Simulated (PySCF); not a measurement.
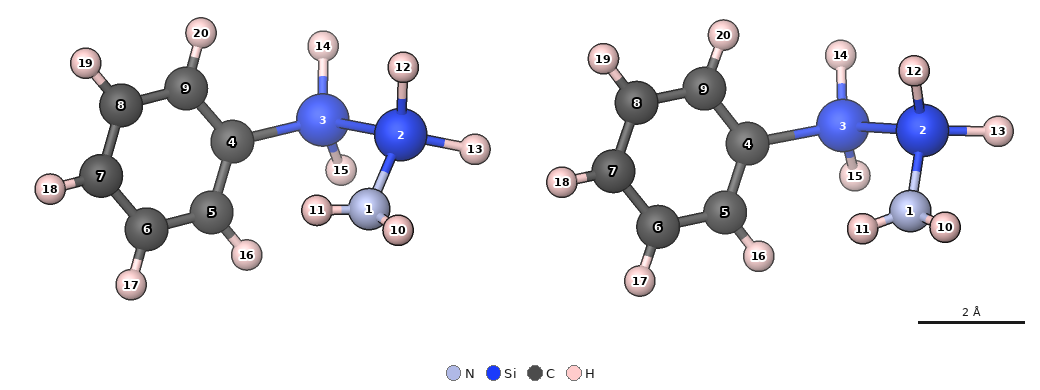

Two geometries of C6H11NSi2, drawn at one scale. One is the start of a relaxation, the other its converged end. A ball-and-stick model, seen at a tilt.

Level of theory: PySCF, PBE0-D3(BJ)/def2-SVP geometry optimisation, gas phase. 

> Which of the two is the end point?

The left one is the relaxed one. The start comes from GFN2-xTB. Its atoms were then displaced at random by about 0.01 Å. The atom that moves furthest after the best rigid fit is H11 (0.60 Å). By element the largest moves are H 0.60 Å, N 0.41 Å, C 0.20 Å, Si 0.15 Å. Among the contacts that change: Si3–C4 1.940 → 1.884 Å, Si2–Si3 2.300 → 2.347 Å, Si3–H15 1.460 → 1.497 Å, N1–Si2 1.706 → 1.740 Å. Bond angles that change, for instance: Si2–Si3–H15 115.6° → 110.2°, Si2–Si3–C4 111.0° → 105.7°, Si2–N1–H11 121.9° → 117.5°. The energy falls by 26.1 kJ/mol in 11 geometry steps.

Timing: the PBE0-D3(BJ)/def2-SVP geometry optimisation behind this (20 atoms in its input) took 4.2 min (wall time) on one thread of Arm Neoverse V1, with a peak memory of 0.92 GiB. The host was shared with other jobs.
